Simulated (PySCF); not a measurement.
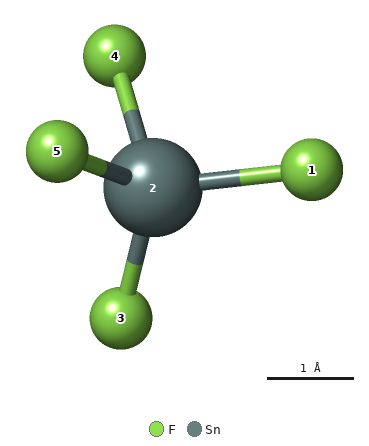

The structure as given in the input (ball-and-stick view, seen at a tilt; atoms are numbered from 1 in the order of the input). Sticks mark near contacts. Bond lengths as drawn: F–Sn 1.73 to 2.08 Å.

## SnF$_{4}$: geometry relaxation

- system: SnF$_{4}$, SMILES [F][Sn]([F])([F])[F]
- method: HF/SBKJC, RHF, core potentials sbkjc (PySCF 2.14.0)

The atoms were displaced at random from an optimised geometry. Figures and captions count atoms from 1; the log counts them from 0 in places.

The program's output
```
#|     Arguments passed to driver run_optimizer():      |#
customengine              <pyscf.geomopt.geometric_solver.PySCFEngine object>
maxiter                   100
----------------------------------------------------------
Custom engine selected.
Bonds will be generated from interatomic distances less than 1.20 times sum of covalent radii
15 internal coordinates being used (instead of 15 Cartesians)
Internal coordinate system (atoms numbered from 1):
Distance 1-2
Distance 2-3
Distance 2-4
Distance 2-5
Angle 1-2-3
Angle 1-2-4
Angle 1-2-5
Angle 3-2-4
Angle 3-2-5
Angle 4-2-5
Translation-X 1-5
Translation-Y 1-5
Translation-Z 1-5
Rotation-A 1-5
Rotation-B 1-5
Rotation-C 1-5
<class 'geometric.internal.Distance'> : 4
<class 'geometric.internal.Angle'> : 6
<class 'geometric.internal.TranslationX'> : 1
<class 'geometric.internal.TranslationY'> : 1
<class 'geometric.internal.TranslationZ'> : 1
<class 'geometric.internal.RotationA'> : 1
<class 'geometric.internal.RotationB'> : 1
<class 'geometric.internal.RotationC'> : 1
> ===== Optimization Info: ====
> Job type: Energy minimization
> Maximum number of optimization cycles: 100
> Initial / maximum trust radius (Angstrom): 0.100 / 0.300
> Convergence Criteria:
> Will converge when all 5 criteria are reached:
>  |Delta-E| < 1.00e-06
>  RMS-Grad  < 3.00e-04
>  Max-Grad  < 4.50e-04
>  RMS-Disp  < 1.20e-03
>  Max-Disp  < 1.80e-03
> === End Optimization Info ===

Geometry optimization cycle 1
Cartesian coordinates (Angstrom)
 Atom        New coordinates             dX        dY        dZ
   F   0.112347  -0.928184   1.729311   -0.000000  0.000000  0.000000
  Sn  -0.013134   0.069640   0.108588    0.000000  0.000000  0.000000
   F  -1.265801   1.268787   0.148579    0.000000  0.000000  0.000000
   F  -0.439803  -1.350990  -1.356087    0.000000  0.000000  0.000000
   F   1.739863   0.781308  -0.461843    0.000000  0.000000  0.000000

WARN: Mole.unit (angstrom) is changed to Bohr

converged SCF energy = -98.7368338607056
--------------- RHF_Scanner gradients ---------------
         x                y                z
0 F     0.0013529606    -0.0173834057     0.0197329000
1 Sn    -0.0907567559     0.1121657396     0.0539322978
2 F     0.0575951139    -0.0581517633    -0.0039740609
3 F    -0.0130309495    -0.0512409492    -0.0517139667
4 F     0.0448396310     0.0146103785    -0.0179771703
----------------------------------------------
cycle 1: E = -98.7368338607  dE = -98.7368  norm(grad) = 0.197868
Step    0 : Gradient = 8.849e-02/1.540e-01 (rms/max) Energy = -98.7368338607
Hessian Eigenvalues: 5.00000e-02 5.00000e-02 5.00000e-02 ... 2.50000e-01 2.50000e-01 3.20317e-01

Geometry optimization cycle 2
Cartesian coordinates (Angstrom)
 Atom        New coordinates             dX        dY        dZ
   F   0.143927  -0.918608   1.662891    0.031580  0.009576 -0.066420
  Sn   0.016499   0.005590   0.061694    0.029633 -0.064050 -0.046894
   F  -1.298325   1.302469   0.132251   -0.032524  0.033682 -0.016328
   F  -0.388564  -1.261229  -1.255628    0.051239  0.089761  0.100459
   F   1.659934   0.712339  -0.432660   -0.079929 -0.068969  0.029183
converged SCF energy = -98.7726996474221
--------------- RHF_Scanner gradients ---------------
         x                y                z
0 F     0.0000640917    -0.0024556687    -0.0026017575
1 Sn    -0.0030498466     0.0144781084     0.0121035274
2 F     0.0014547689    -0.0029829585    -0.0013104421
3 F     0.0007848037    -0.0061543650    -0.0053077754
4 F     0.0007461823    -0.0028851162    -0.0028835523
----------------------------------------------
cycle 2: E = -98.7726996474  dE = -0.0358658  norm(grad) = 0.0217901
Step    1 : Displace = 9.789e-02/1.441e-01 (rms/max) Trust = 1.000e-01 (=) Grad = 9.745e-03/1.912e-02 (rms/max) E (change) = -98.7726996474 (-3.587e-02) Quality = 0.903
Hessian Eigenvalues: 5.00000e-02 5.00000e-02 5.00000e-02 ... 2.50000e-01 2.50133e-01 3.32497e-01

Geometry optimization cycle 3
Cartesian coordinates (Angstrom)
 Atom        New coordinates             dX        dY        dZ
   F   0.145609  -0.902822   1.669033    0.001682  0.015786  0.006141
  Sn   0.020981  -0.020955   0.039820    0.004481 -0.026545 -0.021874
   F  -1.284179   1.292340   0.132447    0.014146 -0.010129  0.000197
   F  -0.406737  -1.255861  -1.257175   -0.018173  0.005368 -0.001546
   F   1.657799   0.727858  -0.415578   -0.002135  0.015520  0.017082
converged SCF energy = -98.7734310469255
--------------- RHF_Scanner gradients ---------------
         x                y                z
0 F    -0.0000639203    -0.0014872751     0.0000765813
1 Sn    -0.0038955647    -0.0019317100    -0.0041095461
2 F     0.0001407176    -0.0006055148    -0.0002423374
3 F     0.0030355398     0.0048985073     0.0056712434
4 F     0.0007832276    -0.0008740074    -0.0013959411
----------------------------------------------
cycle 3: E = -98.7734310469  dE = -0.0007314  norm(grad) = 0.0103519
Step    2 : Displace = 2.321e-02/3.469e-02 (rms/max) Trust = 1.414e-01 (+) Grad = 4.629e-03/8.085e-03 (rms/max) E (change) = -98.7734310469 (-7.314e-04) Quality = 0.962
Hessian Eigenvalues: 5.00000e-02 5.00000e-02 5.00000e-02 ... 2.50042e-01 2.62079e-01 3.39315e-01

Geometry optimization cycle 4
Cartesian coordinates (Angstrom)
 Atom        New coordinates             dX        dY        dZ
   F   0.150354  -0.885301   1.674712    0.004745  0.017521  0.005679
  Sn   0.027604  -0.033912   0.031566    0.006623 -0.012957 -0.008254
   F  -1.272382   1.290071   0.136629    0.011797 -0.002269  0.004182
   F  -0.426341  -1.271324  -1.278392   -0.019604 -0.015463 -0.021217
   F   1.654237   0.741027  -0.395967   -0.003561  0.013169  0.019610
converged SCF energy = -98.773644516654
--------------- RHF_Scanner gradients ---------------
         x                y                z
0 F    -0.0002502395     0.0003915128    -0.0001054923
1 Sn     0.0030853696     0.0000347272     0.0003638142
2 F    -0.0009828042     0.0013776874     0.0005609191
3 F    -0.0001788290    -0.0012080694    -0.0012064042
4 F    -0.0016734970    -0.0005958581     0.0003871633
----------------------------------------------
cycle 4: E = -98.7736445167  dE = -0.00021347  norm(grad) = 0.00439443
Step    3 : Displace = 2.212e-02/3.284e-02 (rms/max) Trust = 2.000e-01 (+) Grad = 1.965e-03/3.107e-03 (rms/max) E (change) = -98.7736445167 (-2.135e-04) Quality = 0.781
Hessian Eigenvalues: 5.00000e-02 5.00000e-02 5.00000e-02 ... 2.50065e-01 2.92589e-01 3.34237e-01

Geometry optimization cycle 5
Cartesian coordinates (Angstrom)
 Atom        New coordinates             dX        dY        dZ
   F   0.150888  -0.888154   1.674303    0.000534 -0.002854 -0.000409
  Sn   0.026369  -0.032431   0.033189   -0.001235  0.001480  0.001623
   F  -1.274285   1.287690   0.133121   -0.001902 -0.002381 -0.003509
   F  -0.427561  -1.267854  -1.274735   -0.001220  0.003470  0.003656
   F   1.658061   0.741311  -0.397330    0.003824  0.000284 -0.001363
converged SCF energy = -98.7736670630427
--------------- RHF_Scanner gradients ---------------
         x                y                z
0 F    -0.0002049159     0.0001092032    -0.0000507720
1 Sn    -0.0003107933    -0.0005416502     0.0002135769
2 F    -0.0001802674     0.0003349248     0.0002764508
3 F     0.0001572239    -0.0002027653    -0.0001393991
4 F     0.0005387526     0.0003002875    -0.0002998565
----------------------------------------------
cycle 5: E = -98.773667063  dE = -2.25464e-05  norm(grad) = 0.00112641
Step    4 : Displace = 4.000e-03/5.195e-03 (rms/max) Trust = 2.828e-01 (+) Grad = 5.037e-04/6.858e-04 (rms/max) E (change) = -98.7736670630 (-2.255e-05) Quality = 1.027
Hessian Eigenvalues: 5.00000e-02 5.00000e-02 5.00000e-02 ... 2.50647e-01 3.06760e-01 3.32863e-01

Geometry optimization cycle 6
Cartesian coordinates (Angstrom)
 Atom        New coordinates             dX        dY        dZ
   F   0.153057  -0.888956   1.674291    0.002169 -0.000802 -0.000013
  Sn   0.026566  -0.031795   0.033609    0.000197  0.000636  0.000420
   F  -1.274548   1.286531   0.130126   -0.000263 -0.001159 -0.002995
   F  -0.429155  -1.265904  -1.273747   -0.001594  0.001950  0.000989
   F   1.657553   0.740685  -0.395732   -0.000509 -0.000626  0.001598
converged SCF energy = -98.7736704814548
--------------- RHF_Scanner gradients ---------------
         x                y                z
0 F    -0.0001251041    -0.0000457678     0.0001044013
1 Sn    -0.0001680188     0.0000798494    -0.0002894937
2 F     0.0002012904    -0.0001337548     0.0001137294
3 F     0.0002064565     0.0001445043     0.0001860093
4 F    -0.0001146240    -0.0000448312    -0.0001146463
----------------------------------------------
cycle 6: E = -98.7736704815  dE = -3.41841e-06  norm(grad) = 0.000587195
Step    5 : Displace = 2.318e-03/3.157e-03 (rms/max) Trust = 3.000e-01 (+) Grad = 2.626e-04/3.441e-04 (rms/max) E (change) = -98.7736704815 (-3.418e-06) Quality = 0.967
Hessian Eigenvalues: 5.00000e-02 5.00000e-02 5.00000e-02 ... 2.81174e-01 3.03459e-01 3.71270e-01

Geometry optimization cycle 7
Cartesian coordinates (Angstrom)
 Atom        New coordinates             dX        dY        dZ
   F   0.155333  -0.888974   1.674128    0.002276 -0.000017 -0.000163
  Sn   0.026774  -0.031903   0.033747    0.000208 -0.000108  0.000138
   F  -1.275175   1.285821   0.127775   -0.000627 -0.000710 -0.002351
   F  -0.431681  -1.265303  -1.273698   -0.002526  0.000601  0.000049
   F   1.658221   0.740920  -0.393404    0.000669  0.000235  0.002327
converged SCF energy = -98.7736724387927
--------------- RHF_Scanner gradients ---------------
         x                y                z
0 F    -0.0000641694    -0.0000062161     0.0000252691
1 Sn    -0.0000976105     0.0000874816    -0.0000985309
2 F     0.0001654723    -0.0001452701     0.0000317749
3 F     0.0000759987     0.0000837518     0.0000883246
4 F    -0.0000796911    -0.0000197472    -0.0000468376
----------------------------------------------
cycle 7: E = -98.7736724388  dE = -1.95734e-06  norm(grad) = 0.000332722
Step    6 : Displace = 2.207e-03/2.647e-03 (rms/max) Trust = 3.000e-01 (=) Grad = 1.488e-04/2.225e-04 (rms/max) E (change) = -98.7736724388 (-1.957e-06) Quality = 1.415
Hessian Eigenvalues: 5.00000e-02 5.00000e-02 5.00000e-02 ... 2.81218e-01 2.92677e-01 3.31293e-01

Geometry optimization cycle 8
Cartesian coordinates (Angstrom)
 Atom        New coordinates             dX        dY        dZ
   F   0.156986  -0.889049   1.673988    0.001653 -0.000075 -0.000139
  Sn   0.026788  -0.031919   0.033761    0.000014 -0.000016  0.000014
   F  -1.275869   1.285713   0.126345   -0.000694 -0.000109 -0.001431
   F  -0.433197  -1.265111  -1.273725   -0.001516  0.000192 -0.000027
   F   1.658764   0.740927  -0.391821    0.000543  0.000008  0.001583
converged SCF energy = -98.7736730581802
--------------- RHF_Scanner gradients ---------------
         x                y                z
0 F    -0.0000069061    -0.0000118246     0.0000249030
1 Sn     0.0000098781     0.0000266055    -0.0000031045
2 F     0.0000145246    -0.0000180844    -0.0000058198
3 F    -0.0000093822    -0.0000014090    -0.0000100342
4 F    -0.0000081144     0.0000047125    -0.0000059446
----------------------------------------------
cycle 8: E = -98.7736730582  dE = -6.19387e-07  norm(grad) = 5.0087e-05
Step    7 : Displace = 1.444e-03/1.678e-03 (rms/max) Trust = 3.000e-01 (=) Grad = 2.240e-05/2.855e-05 (rms/max) E (change) = -98.7736730582 (-6.194e-07) Quality = 1.374
Hessian Eigenvalues: 5.00000e-02 5.00000e-02 5.00000e-02 ... 2.81345e-01 2.96468e-01 3.22289e-01

Geometry optimization cycle 9
Cartesian coordinates (Angstrom)
 Atom        New coordinates             dX        dY        dZ
   F   0.157066  -0.889018   1.673880    0.000081  0.000031 -0.000108
  Sn   0.026732  -0.031901   0.033739   -0.000056  0.000018 -0.000022
   F  -1.275934   1.285774   0.126368   -0.000065  0.000062  0.000023
   F  -0.433174  -1.265152  -1.273696    0.000023 -0.000041  0.000028
   F   1.658782   0.740858  -0.391742    0.000019 -0.000070  0.000079
converged SCF energy = -98.7736730566396
--------------- RHF_Scanner gradients ---------------
         x                y                z
0 F    -0.0000031206     0.0000053912    -0.0000111829
1 Sn     0.0000086904    -0.0000054169     0.0000167441
2 F    -0.0000002416    -0.0000014326    -0.0000021794
3 F    -0.0000029887     0.0000003435    -0.0000018480
4 F    -0.0000023395     0.0000011148    -0.0000015338
----------------------------------------------
cycle 9: E = -98.7736730566  dE = 1.54063e-09  norm(grad) = 2.4031e-05
```

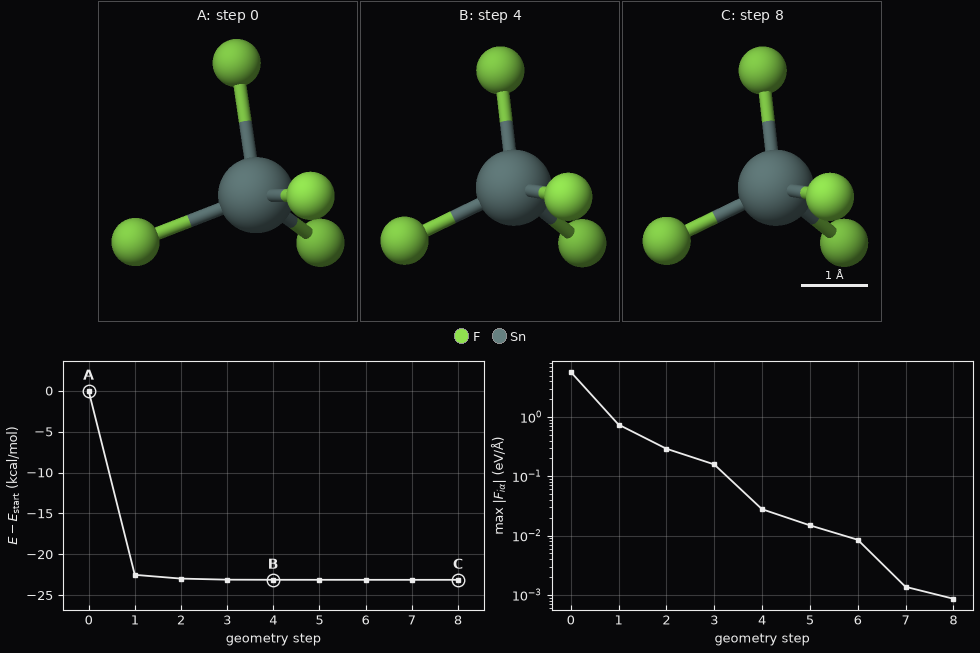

Frames of the relaxation (ball-and-stick view, seen at a tilt) above the curves, on which the letters mark them (steps are counted from 0).

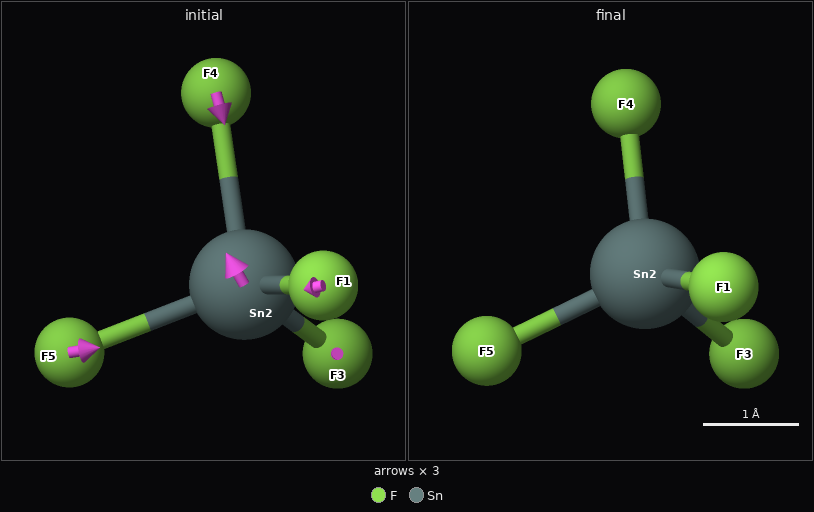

Before (left) and after (right) the relaxation, at one scale (ball-and-stick view, seen at a tilt). The pink arrows give the displacements, magnified 3 times. The atom that moves furthest after the best rigid fit is Sn2 (0.13 Å). By element the largest moves are Sn 0.13 Å, F 0.12 Å. Distances before and after: Sn2–F4 2.085 → 1.855 Å, Sn2–F5 1.976 → 1.855 Å, Sn2–F3 1.735 → 1.855 Å, F1–Sn2 1.907 → 1.855 Å. Among the angles that change: F4–Sn2–F5 103.0° → 109.5°, F1–Sn2–F4 104.7° → 109.5°, F1–Sn2–F3 112.9° → 109.5°. Over 8 geometry steps the energy falls by 23.1 kcal/mol. The largest force component goes from 5.8 to 0.00086 eV/Å. (Atoms are counted from 1 in the order of the input.)

```
Step    8 : Displace = 9.600e-05/1.362e-04 (rms/max) Trust = 3.000e-01 (=) Grad = 1.075e-05/1.963e-05 (rms/max) E (change) = -98.7736730566 (+1.541e-09) Quality = -0.226
Hessian Eigenvalues: 5.00000e-02 5.00000e-02 5.00000e-02 ... 2.81345e-01 2.96468e-01 3.22289e-01
Converged! =D

converged: True
F           0.15706648       -0.88901803        1.67388034
Sn          0.02673181       -0.03190136        0.03373869
F          -1.27593409        1.28577420        0.12636759
F          -0.43317447       -1.26515158       -1.27369640
F           1.65878227        0.74085776       -0.39174221
converged SCF energy = -98.773673056686
Final energy -98.77367305668596
```

Trajectory as extended XYZ (Å, eV, eV/Å), 9 frames, from step=0 to step=8
```
5
Properties=species:S:1:pos:R:3:forces:R:3 step=0 energy=-2686.76612
F     0.1123   -0.9282    1.7293   -0.0696   0.8939  -1.0147
Sn   -0.0131    0.0696    0.1086    4.6669  -5.7678  -2.7733
F    -1.2658    1.2688    0.1486   -2.9617   2.9903   0.2044
F    -0.4398   -1.3510   -1.3561    0.6701   2.6349   2.6592
F     1.7399    0.7813   -0.4618   -2.3057  -0.7513   0.9244
5
Properties=species:S:1:pos:R:3:forces:R:3 step=1 energy=-2687.74208
F     0.1439   -0.9186    1.6629   -0.0033   0.1263   0.1338
Sn    0.0165    0.0056    0.0617    0.1568  -0.7445  -0.6224
F    -1.2983    1.3025    0.1323   -0.0748   0.1534   0.0674
F    -0.3886   -1.2612   -1.2556   -0.0404   0.3165   0.2729
F     1.6599    0.7123   -0.4327   -0.0384   0.1484   0.1483
5
Properties=species:S:1:pos:R:3:forces:R:3 step=2 energy=-2687.76198
F     0.1456   -0.9028    1.6690    0.0033   0.0765  -0.0039
Sn    0.0210   -0.0210    0.0398    0.2003   0.0993   0.2113
F    -1.2842    1.2923    0.1324   -0.0072   0.0311   0.0125
F    -0.4067   -1.2559   -1.2572   -0.1561  -0.2519  -0.2916
F     1.6578    0.7279   -0.4156   -0.0403   0.0449   0.0718
5
Properties=species:S:1:pos:R:3:forces:R:3 step=3 energy=-2687.76779
F     0.1504   -0.8853    1.6747    0.0129  -0.0201   0.0054
Sn    0.0276   -0.0339    0.0316   -0.1587  -0.0018  -0.0187
F    -1.2724    1.2901    0.1366    0.0505  -0.0708  -0.0288
F    -0.4263   -1.2713   -1.2784    0.0092   0.0621   0.0620
F     1.6542    0.7410   -0.3960    0.0861   0.0306  -0.0199
5
Properties=species:S:1:pos:R:3:forces:R:3 step=4 energy=-2687.76841
F     0.1509   -0.8882    1.6743    0.0105  -0.0056   0.0026
Sn    0.0264   -0.0324    0.0332    0.0160   0.0279  -0.0110
F    -1.2743    1.2877    0.1331    0.0093  -0.0172  -0.0142
F    -0.4276   -1.2679   -1.2747   -0.0081   0.0104   0.0072
F     1.6581    0.7413   -0.3973   -0.0277  -0.0154   0.0154
5
Properties=species:S:1:pos:R:3:forces:R:3 step=5 energy=-2687.76850
F     0.1531   -0.8890    1.6743    0.0064   0.0024  -0.0054
Sn    0.0266   -0.0318    0.0336    0.0086  -0.0041   0.0149
F    -1.2745    1.2865    0.1301   -0.0104   0.0069  -0.0058
F    -0.4292   -1.2659   -1.2737   -0.0106  -0.0074  -0.0096
F     1.6576    0.7407   -0.3957    0.0059   0.0023   0.0059
5
Properties=species:S:1:pos:R:3:forces:R:3 step=6 energy=-2687.76855
F     0.1553   -0.8890    1.6741    0.0033   0.0003  -0.0013
Sn    0.0268   -0.0319    0.0337    0.0050  -0.0045   0.0051
F    -1.2752    1.2858    0.1278   -0.0085   0.0075  -0.0016
F    -0.4317   -1.2653   -1.2737   -0.0039  -0.0043  -0.0045
F     1.6582    0.7409   -0.3934    0.0041   0.0010   0.0024
5
Properties=species:S:1:pos:R:3:forces:R:3 step=7 energy=-2687.76857
F     0.1570   -0.8890    1.6740    0.0004   0.0006  -0.0013
Sn    0.0268   -0.0319    0.0338   -0.0005  -0.0014   0.0002
F    -1.2759    1.2857    0.1263   -0.0007   0.0009   0.0003
F    -0.4332   -1.2651   -1.2737    0.0005   0.0001   0.0005
F     1.6588    0.7409   -0.3918    0.0004  -0.0002   0.0003
5
Properties=species:S:1:pos:R:3:forces:R:3 step=8 energy=-2687.76857
F     0.1571   -0.8890    1.6739    0.0002  -0.0003   0.0006
Sn    0.0267   -0.0319    0.0337   -0.0004   0.0003  -0.0009
F    -1.2759    1.2858    0.1264    0.0000   0.0001   0.0001
F    -0.4332   -1.2652   -1.2737    0.0002   0.0000   0.0001
F     1.6588    0.7409   -0.3917    0.0001  -0.0001   0.0001
```

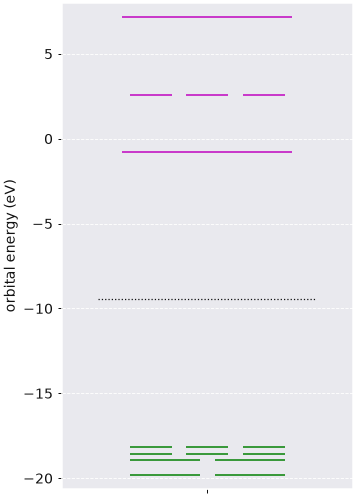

Orbital energies near the frontier; the dotted line parts filled from empty levels, and levels within 0.02 eV of each other stand side by side. Highest filled −18.17 eV, lowest empty −0.76 eV, 17.41 eV apart.

This output came from the following input.

Input (run.py)
```python
from pyscf import gto
from pyscf.geomopt.geometric_solver import kernel as optimise

mol = gto.Mole()
mol.atom = 'input.xyz'
mol.max_memory = 1860
mol.spin = 0
mol.ecp = {'F': 'sbkjc', 'Sn': 'sbkjc'}
mol.basis = 'sbkjc'
mol.verbose = 3
mol.build()

myscf = mol.RHF()
converged, mol_eq = optimise(myscf, maxsteps=100)
print('converged:', converged)
print(mol_eq.tostring())

myscf.reset(mol_eq)
mol = mol_eq
myscf.kernel()
energy = myscf.e_tot
print('Final energy', energy)
```

File input.xyz
```
5

F      0.112347    -0.928184     1.729311
Sn    -0.013134     0.069640     0.108588
F     -1.265801     1.268787     0.148579
F     -0.439803    -1.350990    -1.356087
F      1.739863     0.781308    -0.461843
```

Run as:
```bash
OMP_NUM_THREADS=1 python run.py
```

Summary

```tsv
quantity	value
outcome	converged
total energy	−98.773673 hartree
basis functions	40
HOMO	−18.17 eV
LUMO	−0.76 eV
dipole moment	0.00 D
hardware	1 thread of Intel Xeon @ 2.50GHz (Skylake/Cascade Lake), 189 GiB of memory available, shared host
wall time	25 s
peak memory	0.14 GiB
```
